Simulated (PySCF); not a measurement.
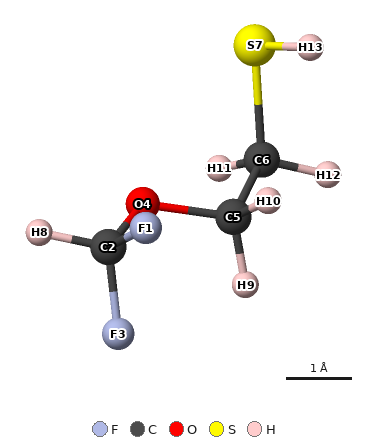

**Figure 1.** The input geometry (ball-and-stick view, seen at a tilt; atoms are numbered from 1 in the order of the input).

**C$_{3}$H$_{6}$F$_{2}$OS: spin–spin coupling calculation**

- system: C$_{3}$H$_{6}$F$_{2}$OS, SMILES FC(F)OCCS
- method: mPW1PW91/pcSseg-0 indirect spin-spin coupling, non-relativistic, IEF-PCM dimethylsulfoxide (PySCF 2.14.0)

The geometry comes from this level: GFN2-xTB. It belongs to a series of runs on one base structure; here: solvent dimethylsulfoxide; mPW1PW91/pcSseg-0; damp 0.2; aux def2-universal-jkfit. Figures and captions count atoms from 1; the log counts them from 0 in places.

**Input**
```
{"job": {"kind": "j", "xc": "mPW1PW91", "basis": "pcSseg-0", "solvent": "dimethylsulfoxide", "scf": {"damp": 0.2, "aux": "def2-universal-jkfit"}}, "charge": 0, "multiplicity": 1}
F     -1.678411     1.182167     1.746822
C     -1.840668     0.825745     0.444289
F     -2.699775    -0.229760     0.493240
O     -0.693670     0.524800    -0.156529
C      0.058135    -0.541843     0.440349
C      1.354715    -0.691412    -0.330327
S      2.457476     0.748997    -0.134500
H     -2.333036     1.653856    -0.085886
H     -0.521314    -1.471764     0.382286
H      0.254072    -0.305788     1.493295
H      1.150768    -0.747541    -1.398114
H      1.884584    -1.586084    -0.005735
H      2.602736     0.639112     1.185754
```

The first line tells a small driver script what to run in PySCF; the rest is the geometry in Å.

Hardware: 1 CPU thread, shared host.

Run as:
```bash
OMP_NUM_THREADS=1 python <driver script> task.json out
```

**What the program printed**
```
final grid: 112024 points
cycle   1  E = -789.4587185537  dE =  9.158e-01  |g| = 7.906e-01  |ddm| = 3.529e+00
cycle   2  E = -789.3886831555  dE =  7.004e-02  |g| = 1.066e+00  |ddm| = 1.487e+00
cycle   3  E = -789.5811547434  dE = -1.925e-01  |g| = 2.426e-02  |ddm| = 7.524e-01
cycle   4  E = -789.5812670098  dE = -1.123e-04  |g| = 1.612e-02  |ddm| = 6.148e-02
cycle   5  E = -789.5813240097  dE = -5.700e-05  |g| = 3.869e-03  |ddm| = 2.289e-02
cycle   6  E = -789.5813263093  dE = -2.300e-06  |g| = 1.204e-03  |ddm| = 4.068e-03
cycle   7  E = -789.5813265555  dE = -2.462e-07  |g| = 1.943e-04  |ddm| = 1.204e-03
cycle   8  E = -789.5813265641  dE = -8.634e-09  |g| = 6.046e-05  |ddm| = 2.741e-04
cycle   9  E = -789.5813265651  dE = -9.231e-10  |g| = 7.801e-06  |ddm| = 6.780e-05
converged SCF energy = -789.5813265651

Indirect spin-spin couplings (Hz)
  i      j    bonds     total        FC       PSO       DSO        SD
  0 F    1 C    1   -443.144  -435.357   -20.661     1.412    11.463
  0 F    2 F    2    361.205   268.448    10.025     0.032    82.701
  0 F    3 O    2    -21.957   -20.413     3.890    -0.014    -5.420
  0 F    4 C    3     12.077    12.971    -1.122     0.103     0.125
  0 F    5 C    4     -0.431    -0.283     0.052    -0.163    -0.036
  0 F    7 H    2     84.107    89.000    -0.896    -0.482    -3.516
  0 F    8 H    4      0.837     0.891     0.780    -0.484    -0.351
  0 F    9 H    4      1.257     0.689    -0.823     1.639    -0.249
  0 F   10 H    5      0.359     0.926     0.469    -1.042     0.006
  0 F   11 H    5     -0.550     0.029     0.261    -0.819    -0.022
  0 F   12 H    6      0.188     0.052    -0.164     0.306    -0.006
  1 C    2 F    1   -441.234  -433.882   -20.354     1.405    11.597
  1 C    3 O    1     40.137    35.147     5.223    -0.233         -
  1 C    4 C    2     -4.635    -4.522    -0.146     0.032         -
  1 C    5 C    3      8.971     8.980     0.049    -0.058         -
  1 C    7 H    1    247.533   245.836    -0.051     1.747         -
  1 C    8 H    3      1.245     1.337    -0.173     0.082         -
  1 C    9 H    3      1.908     1.966    -0.207     0.150         -
  1 C   10 H    4     -0.468    -0.363     0.095    -0.201         -
  1 C   11 H    4      0.909     1.089     0.128    -0.309         -
  2 F    3 O    2    -23.367   -21.437     3.631    -0.012    -5.550
  2 F    4 C    3      8.908     9.626    -0.972     0.098     0.157
  2 F    5 C    4     -0.695    -0.580     0.068    -0.164    -0.019
  2 F    6 S    5      0.215     0.501    -0.251    -0.059     0.025
  2 F    7 H    2     84.264    89.132    -0.851    -0.500    -3.518
  2 F    8 H    4      1.515     1.098    -0.774     1.405    -0.213
  2 F    9 H    4      1.070     1.005     0.670    -0.264    -0.341
  2 F   10 H    5     -0.362    -0.058     0.188    -0.451    -0.040
  2 F   11 H    5     -0.485     0.039     0.213    -0.705    -0.032
  2 F   12 H    6     -0.410    -0.094     0.374    -0.651    -0.039
  3 O    4 C    1     21.718    23.656    -1.756    -0.182         -
  3 O    5 C    2    -15.748   -15.753     0.048    -0.043         -
  3 O    7 H    2    -24.144   -24.408     0.277    -0.014         -
  3 O    8 H    2     -2.639    -2.139    -0.472    -0.028         -
  3 O    9 H    2     -2.186    -1.663    -0.480    -0.043         -
  3 O   10 H    3     -3.276    -2.954    -0.156    -0.166         -
  3 O   11 H    3    -11.058   -11.107    -0.133     0.182         -
  4 C    5 C    1     87.269    87.924    -0.933     0.278         -
  4 C    6 S    2     -0.417    -0.135    -0.288     0.006         -
  4 C    7 H    3      7.362     7.759     0.171    -0.569         -
  4 C    8 H    1    158.222   156.590     0.411     1.221         -
  4 C    9 H    1    157.569   155.904     0.392     1.274         -
  4 C   10 H    2    -10.167   -10.206    -0.007     0.046         -
  4 C   11 H    2      0.847     0.774     0.030     0.043         -
  4 C   12 H    3      1.804     1.659    -0.058     0.204         -
  5 C    6 S    1    -19.761   -21.725     1.924     0.040         -
  5 C    7 H    4     -0.839    -0.673     0.131    -0.297         -
  5 C    8 H    2     -3.627    -3.764     0.111     0.026         -
  5 C    9 H    2     -8.668    -8.709    -0.004     0.044         -
  5 C   10 H    1    153.449   151.424     0.952     1.073         -
  5 C   11 H    1    155.185   153.148     1.019     1.018         -
  5 C   12 H    2     -3.102    -3.501     0.396     0.004         -
  6 S    8 H    3      2.351     2.532    -0.074    -0.107         -
  6 S    9 H    3      2.121     1.984     0.112     0.025         -
  6 S   10 H    2      7.026     6.505     0.543    -0.022         -
  6 S   11 H    2      0.016     0.003     0.058    -0.045         -
  6 S   12 H    1     28.994    25.103     3.759     0.132         -
  7 H    8 H    4     -2.089    -0.811     0.731    -2.009         -
  7 H    9 H    4     -2.064    -0.804     0.729    -1.989         -
  7 H   10 H    5     -0.313     0.149     0.288    -0.750         -
  7 H   11 H    5     -0.398     0.471     0.583    -1.452         -
  7 H   12 H    6     -0.517    -0.001     0.261    -0.777         -
  8 H    9 H    2    -12.265   -11.878     0.834    -1.221         -
  8 H   10 H    3      2.099     2.112     0.165    -0.179         -
  8 H   11 H    3      1.958     1.723    -0.040     0.275         -
  8 H   12 H    4     -0.921    -0.432     0.446    -0.935         -
  9 H   10 H    3      6.485     7.879     1.020    -2.415         -
  9 H   11 H    3      1.010     0.994     0.166    -0.151         -
  9 H   12 H    4      1.348    -0.267    -0.701     2.316         -
 10 H   11 H    2    -14.263   -13.456     1.065    -1.872         -
 10 H   12 H    3      7.034     9.092     0.764    -2.823         -
 11 H   12 H    3      2.141     2.004    -0.067     0.205         -
```

**Key numbers**

```json
{"quantity": "outcome", "value": "converged"}
{"quantity": "total energy", "value": "−789.581327 hartree"}
{"quantity": "HOMO", "value": "−7.12 eV"}
{"quantity": "LUMO", "value": "1.33 eV"}
{"quantity": "dipole moment", "value": "2.46 D"}
{"quantity": "wall time", "value": "32 s"}
{"quantity": "peak memory", "value": "0.85 GiB"}
```

**Notes**

Settings chosen away from the usual ones: solvent dimethylsulfoxide; mPW1PW91/pcSseg-0; damp 0.2; aux def2-universal-jkfit.
